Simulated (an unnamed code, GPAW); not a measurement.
# An Ir chain with a B atom on top of one atom: relaxation, then transmission at several levels, part 3 of 4

How well does an Ir chain with a B atom on top of one atom conduct once its atoms have relaxed, and how much do cheaper levels lose?

GPAW 26.7.0 and the unnamed code; unnamed-code plane waves; relaxation of the junction with the lead ends held; PAW set soft_1 (the session's first sound run).

So far, transmission at the Fermi level (one spin): step 3 (plane-wave reference (PBE)) 2.14. Also conductance of the perfect lead (G₀): step 3 5.78.

### 4. Double-zeta polarised basis

Localised orbitals split the wire into layers that couple to their neighbours alone, which is what the Green's function method needs; double zeta with polarisation is the usual level for numbers.

This step: GPAW LCAO, PAW setups; Landauer transmission from Green's functions with principal layers (ASE), zero bias (GPAW 26.7.0).

File run.py:

```python
import json
import numpy as np
from ase import Atoms
from ase.transport.calculators import TransportCalculator
from gpaw import GPAW, FermiDirac
from gpaw.lcao.tools import get_lcao_hamiltonian
from scipy.linalg import eigh

# The junction with lead layers at both ends, along the third cell vector
device = Atoms(
    ['Ir', 'Ir', 'Ir', 'Ir', 'Ir', 'Ir', 'Ir', 'Ir', 'Ir', 'B', 'Ir', 'Ir', 'Ir', 'Ir', 'Ir', 'Ir', 'Ir', 'Ir'],
    positions=[
        [4.50000, 4.50000, 1.15000],
        [4.50000, 4.50000, 3.45000],
        [4.50000, 4.50000, 5.75000],
        [4.50000, 4.50000, 8.05000],
        [4.50000, 4.50000, 10.35000],
        [4.50000, 4.50000, 12.65000],
        [4.22454, 4.07284, 15.04754],
        [4.43712, 4.68102, 17.41186],
        [3.23979, 4.45425, 19.55821],
        [5.10958, 4.29388, 19.49746],
        [4.46265, 4.63197, 21.66972],
        [4.14095, 4.15905, 24.05089],
        [4.50000, 4.50000, 26.45000],
        [4.50000, 4.50000, 28.75000],
        [4.50000, 4.50000, 31.05000],
        [4.50000, 4.50000, 33.35000],
        [4.50000, 4.50000, 35.65000],
        [4.50000, 4.50000, 37.95000]],
    cell=[[9.0, 0.0, 0.0], [0.0, 9.0, 0.0], [0.0, 0.0, 39.1]],
    pbc=True)

# One principal layer of the lead: the first 5 atoms of the device
lead = Atoms(
    ['Ir', 'Ir', 'Ir', 'Ir', 'Ir'],
    positions=[
        [4.50000, 4.50000, 1.15000],
        [4.50000, 4.50000, 3.45000],
        [4.50000, 4.50000, 5.75000],
        [4.50000, 4.50000, 8.05000],
        [4.50000, 4.50000, 10.35000]],
    cell=[[9.0, 0.0, 0.0], [0.0, 9.0, 0.0], [0.0, 0.0, 11.5]],
    pbc=True)

settings = dict(mode='lcao', basis='dzp', xc='PBE', h=0.2,
                occupations=FermiDirac(0.1), maxiter=250,
                mixer=dict(beta=0.1, nmaxold=8, weight=100.0),
                convergence=dict(density=0.0001))
energies = np.arange(-2, 2 + 1e-9, 0.025)
eta = 0.0001
n1, n2 = 1, 1
# k and -k transmit alike, so half of the mesh across the current serves
mesh = [(i, j) for i in range(n1) for j in range(n2) if (i, j) <= (-i % n1, -j % n2)]
weights = np.array([1 if (i, j) == (-i % n1, -j % n2) else 2 for i, j in mesh]) / (n1 * n2)

# [... helper functions left out ...]
fermi_lead = ground_state(lead, (1, 1, 10), 'lead.txt')
fermi_device = ground_state(device, (1, 1, 2), 'device.txt')
# [... loop over the mesh left out, but for ...]
        # Shift the lead onto the potential of the device's first layer
        shift = ((H[:, 0, 0] - H0[:, 0, 0]) / S0[0, 0]).real.mean()
# [...]
kT = 8.617333e-5 * 300
bias = [0.1, 0.2, 0.5, 1.0, 1.5, 2.0]
# [... integrals and printing left out ...]
```

Started as:

```console
> OMP_NUM_THREADS=1 OPENBLAS_NUM_THREADS=1 python run.py
```

The log of the run:

```text
basis functions: device 472, principal layer 135
Fermi level: lead -3.8817 eV, device -3.8457 eV; lead shifted by -0.0033 eV
largest coupling past the next layer 1.48e-06 eV, largest misfit of the first layer 0.122 eV
  E-E_F (eV)   T (one spin)  [channel counts left out]
    -2.000    9.1448e-01
    -1.975    9.1352e-01
    -1.950    9.1603e-01
    -1.925    9.2167e-01
    -1.900    9.3028e-01
    -1.875    9.3924e-01
    -1.850    9.5565e-01
    -1.825    9.7122e-01
    -1.800    9.8821e-01
    -1.775    1.0062e+00
    -1.750    1.0247e+00
    -1.725    1.0436e+00
    -1.700    1.0627e+00
    -1.675    1.0823e+00
    -1.650    1.1028e+00
    -1.625    1.1250e+00
[...]
1.825    1.2059e+00
     1.850    1.1586e+00
     1.875    1.1011e+00
     1.900    1.0249e+00
     1.925    8.9640e-01
     1.950    7.5086e-01
     1.975    7.3868e-01
     2.000    7.3427e-01
conductance at 300 K: 2.1644 G0 a cell; thermopower 12.3 uV/K
current from the zero-bias T(E) at 0.1 V: 16.754 uA
current from the zero-bias T(E) at 0.2 V: 33.393 uA
current from the zero-bias T(E) at 0.5 V: 85.335 uA
current from the zero-bias T(E) at 1.0 V: 177.24 uA
current from the zero-bias T(E) at 1.5 V: 257.21 uA
current from the zero-bias T(E) at 2.0 V: 320.52 uA
```

This step gave:

```yaml
conductance: 2.164 G₀
largest_coupling_past_the_next_principal_layer: 1.48e-6 eV
largest_misfit_of_the_first_principal_layer: 0.1224 eV
shift_that_aligns_the_lead: -0.003308 eV
basis_functions_of_the_junction: 472
basis_functions_of_a_principal_layer: 135
transmission_at_the_fermi_level_one_spin: 2.164
```

One spin. Table of transmission, zone mean by energy, zero at the Fermi level:

```
energy (eV)  transmission, zone mean
    -2.0000                    0.914
    -1.7500                     1.02
    -1.5000                     1.34
    -1.3000                     2.10
    -1.2500                     2.08
    -1.0000                     1.75
    -0.7500                     2.62
    -0.5000                     3.54
    -0.4500                     3.56
    -0.2500                     3.32
     0.0000                     2.16
     0.2500                     1.39
     0.5000                     1.07
     0.7500                     1.00
     1.0000                     1.16
     1.2500                     1.40
     1.4500                     1.52
     1.5000                     1.52
     1.7500                     1.32
     2.0000                    0.734
```

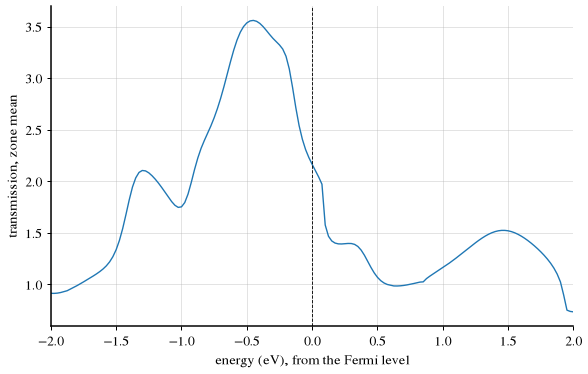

Transmission, zone mean against energy.

Not self-consistent under bias; the bias window is split evenly. Table of current through one cell, from the zero-bias transmission by bias:

```
bias (V)  current through one cell, from the zero-bias transmission (μA)
   0.100                                                            16.8
   0.200                                                            33.4
   0.500                                                            85.3
   1.000                                                             177
   1.500                                                             257
   2.000                                                             321
```

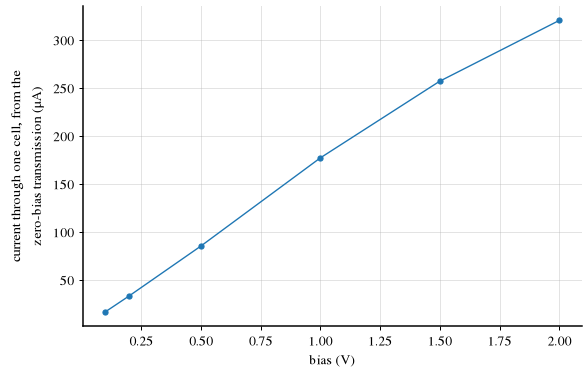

Current through one cell, from the zero-bias transmission, plotted against bias.

Transmission of the three most open eigenchannels against energy, zero at the Fermi level:

```
energy (eV)  channel 1  channel 2  channel 3
     -2.000      0.780     0.0844     0.0406
     -1.500      0.976      0.246      0.112
     -1.000      0.884      0.440      0.328
     -0.500      0.960      0.941      0.850
      0.000      0.990      0.761      0.363
      0.500      0.556      0.334      0.176
      1.000      0.626      0.526     0.0112
      1.500      0.981      0.529    0.00961
      2.000      0.734     1.0e-7     3.8e-9
```

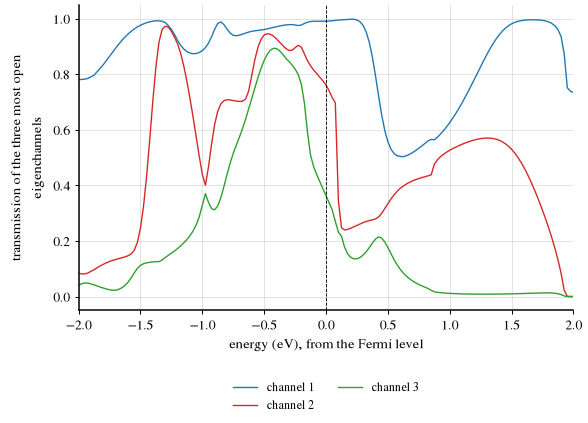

Transmission of the three most open eigenchannels against energy.

At the Fermi level T is 2.16 against 2.14 in plane waves. Couplings past the next layer reach 1.5e-6 eV, small enough to drop; the matrix elements of the cell's first layer differ from the bulk lead's by up to 0.12 eV. That layer keeps its own values in the calculation, and only beyond it is the lead taken as perfect. The Fermi levels of lead and junction count from different zeros of potential, one for each periodic cell; with both set to zero, the small remaining shift is what aligns them. Without spin-orbit coupling, which is large for these atoms, channel counts and T are those of the scalar-relativistic bands. By hand: G = 2.164 × 77.48 μS = 168 μS, a resistance of 5.96 kΩ; at 0.1 V a linear junction would pass 16.8 μA, and the integral over the bias window gives 16.8 μA.

### 5. GPAW, szp: basis = "szp(dzp)"

One radial function a shell plus polarisation makes the matrices smaller; the question is what that costs.

run.py: that of step 4 with these lines changed.

```diff
@@ -45,3 +45,3 @@
 
-settings = dict(mode='lcao', basis='dzp', xc='PBE', h=0.2,
+settings = dict(mode='lcao', basis='szp(dzp)', xc='PBE', h=0.2,
                 occupations=FermiDirac(0.1), maxiter=250,
```

The log of the run:

```text
basis functions: device 264, principal layer 75
Fermi level: lead -3.5970 eV, device -3.5836 eV; lead shifted by -0.0043 eV
largest coupling past the next layer 1.48e-06 eV, largest misfit of the first layer 0.119 eV
  E-E_F (eV)   T (one spin)  [channel counts left out]
    -2.000    9.3195e-01
    -1.975    9.2750e-01
    -1.950    9.2505e-01
[...]
1.975    8.0420e-01
     2.000    8.0500e-01
conductance at 300 K: 2.2382 G0 a cell; thermopower 12.36 uV/K
current from the zero-bias T(E) at 0.1 V: 17.333 uA
current from the zero-bias T(E) at 0.2 V: 34.587 uA
current from the zero-bias T(E) at 0.5 V: 87.709 uA
current from the zero-bias T(E) at 1.0 V: 180.04 uA
current from the zero-bias T(E) at 1.5 V: 257.65 uA
current from the zero-bias T(E) at 2.0 V: 319.71 uA
```

Numbers from this step:

| Quantity | Value |
| --- | --- |
| conductance | 2.238 G₀ |
| largest misfit of the first principal layer | 0.1193 eV |
| shift that aligns the lead | -0.004346 eV |
| basis functions of the junction | 264 |
| basis functions of a principal layer | 75 |
| transmission at the Fermi level (one spin) | 2.238 |

One spin. Table of transmission, zone mean by energy, zero at the Fermi level:

```
energy (eV)  transmission, zone mean
    -2.0000                    0.932
    -1.7500                     1.01
    -1.5000                     1.63
    -1.2500                     2.08
    -1.0000                     1.72
    -0.7500                     2.45
    -0.5000                     3.49
    -0.4250                     3.57
    -0.2500                     3.38
     0.0000                     2.24
     0.2500                     1.40
     0.5000                     1.07
     0.7500                     1.05
     1.0000                     1.24
     1.2500                     1.48
     1.4250                     1.56
     1.5000                     1.54
     1.7500                     1.36
     2.0000                    0.805
```

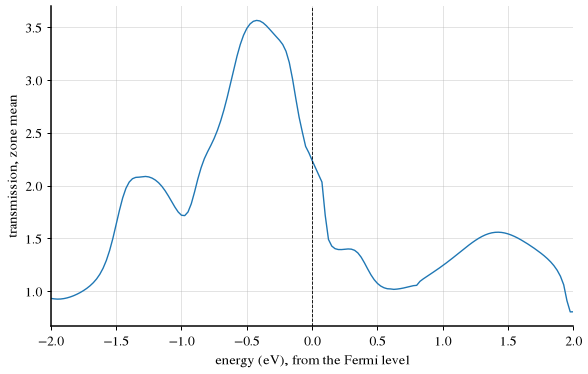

Transmission, zone mean, plotted against energy.

The conductance, 2.24 G₀, lies 3.4 % above that of the dzp run.

### 6. GPAW, sz: basis = "sz(dzp)"

The minimal basis is the cheapest rung: no second zeta and no polarisation.

run.py: that of step 5 with these lines changed.

```diff
@@ -45,3 +45,3 @@
 
-settings = dict(mode='lcao', basis='szp(dzp)', xc='PBE', h=0.2,
+settings = dict(mode='lcao', basis='sz(dzp)', xc='PBE', h=0.2,
                 occupations=FermiDirac(0.1), maxiter=250,
```

The log of the run:

```text
basis functions: device 208, principal layer 60
Fermi level: lead -3.6006 eV, device -3.5851 eV; lead shifted by -0.0054 eV
largest coupling past the next layer 1.47e-06 eV, largest misfit of the first layer 0.064 eV
  E-E_F (eV)   T (one spin)  [channel counts left out]
    -2.000    8.4921e-01
    -1.975    8.4808e-01
    -1.950    8.4970e-01
[...]
1.975    8.0214e-01
     2.000    8.2464e-01
conductance at 300 K: 2.2503 G0 a cell; thermopower 12.51 uV/K
current from the zero-bias T(E) at 0.1 V: 17.426 uA
current from the zero-bias T(E) at 0.2 V: 34.738 uA
current from the zero-bias T(E) at 0.5 V: 87.359 uA
current from the zero-bias T(E) at 1.0 V: 178.34 uA
current from the zero-bias T(E) at 1.5 V: 253.94 uA
current from the zero-bias T(E) at 2.0 V: 315.22 uA
```

This step gave:

```
conductance                                    : 2.250 G₀
largest coupling past the next principal layer : 1.47e-6 eV
largest misfit of the first principal layer    : 0.06425 eV
shift that aligns the lead                     : -0.005429 eV
basis functions of the junction                : 208
basis functions of a principal layer           : 60
transmission at the Fermi level (one spin)     : 2.249
```

The conductance, 2.25 G₀, lies 4.0 % above that of the dzp run.

### 7. RPBE in the dzp basis: xc = "RPBE"

Back in the dzp basis, the functional changes from PBE to RPBE, to set the spread between functionals beside that between bases.

run.py: that of step 6 with these lines changed.

```diff
@@ -45,3 +45,3 @@
 
-settings = dict(mode='lcao', basis='sz(dzp)', xc='PBE', h=0.2,
+settings = dict(mode='lcao', basis='dzp', xc='RPBE', h=0.2,
                 occupations=FermiDirac(0.1), maxiter=250,
```

The log of the run:

```text
basis functions: device 472, principal layer 135
Fermi level: lead -3.7906 eV, device -3.7550 eV; lead shifted by -0.0018 eV
largest coupling past the next layer 1.47e-06 eV, largest misfit of the first layer 0.127 eV
  E-E_F (eV)   T (one spin)  [channel counts left out]
    -2.000    9.4809e-01
    -1.975    9.2898e-01
    -1.950    9.3073e-01
[...]
1.975    7.4438e-01
     2.000    7.3857e-01
conductance at 300 K: 2.1414 G0 a cell; thermopower 12.16 uV/K
current from the zero-bias T(E) at 0.1 V: 16.567 uA
current from the zero-bias T(E) at 0.2 V: 32.994 uA
current from the zero-bias T(E) at 0.5 V: 84.51 uA
current from the zero-bias T(E) at 1.0 V: 176.18 uA
current from the zero-bias T(E) at 1.5 V: 256.14 uA
current from the zero-bias T(E) at 2.0 V: 319.34 uA
```

This step gave:

| Quantity | Value |
| --- | --- |
| conductance | 2.141 G₀ |
| largest misfit of the first principal layer | 0.1271 eV |
| shift that aligns the lead | -0.001817 eV |
| basis functions of the junction | 472 |
| basis functions of a principal layer | 135 |
| transmission at the Fermi level (one spin) | 2.145 |

One spin. The transmission, zone mean by energy, zero at the Fermi level:

```
energy (eV)  transmission, zone mean
    -2.0000                    0.948
    -1.7500                     1.03
    -1.5000                     1.30
    -1.2500                     2.09
    -1.0000                     1.76
    -0.7500                     2.62
    -0.5000                     3.54
    -0.4500                     3.56
    -0.2500                     3.31
     0.0000                     2.15
     0.2500                     1.39
     0.5000                     1.06
     0.7500                    0.991
     1.0000                     1.15
     1.2500                     1.39
     1.5000                     1.51
     1.7500                     1.31
     2.0000                    0.739
```

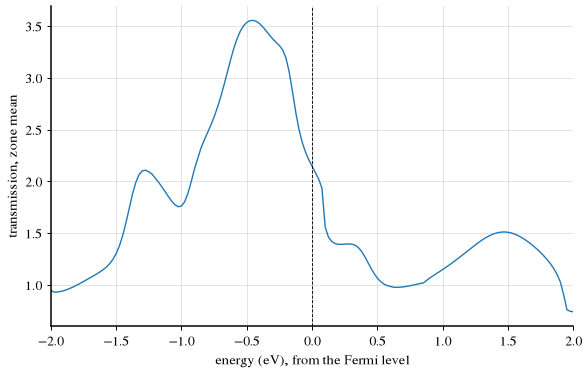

Transmission, zone mean, plotted against energy.

The conductance, 2.14 G₀, lies 1.1 % below that of the dzp run.

(Part 3 of 4 ends here.)

[Logs are printed without paths, hosts, clocks, repeated set-up lines and the standing remarks that a program may print on its own settings, such as how far it seeks lower states.]

[Hosts, paths, dates, database ids (printed as entryN), source tags and the programs' standing remarks are cut or masked in the printed files.]
